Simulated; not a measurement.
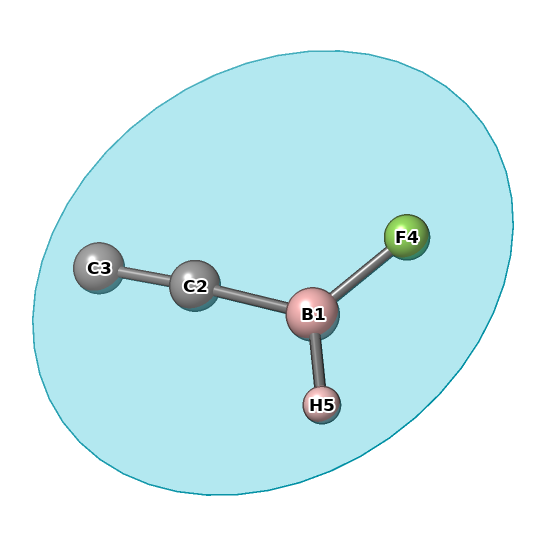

A disc through the centre of mass is drawn in. Atoms fade into the background with distance from the viewer. State: neutral, doublet. Computed geometry: PBE0-D4/def2-TZVP optimisation. No frequency run is at hand to confirm it as a minimum.

> Is the plane of the disc a mirror plane of the structure?

Yes. The reflection leaves B1, C2, C3, F4, H5 in place. The point group is Cs.

Time and hardware: the PBE0-D4/def2-TZVP run behind this (5 atoms in its input) needed 41 s (wall time) on 2 threads of Intel Xeon Platinum 8259CL. The host was shared with other jobs. The program was a development build.
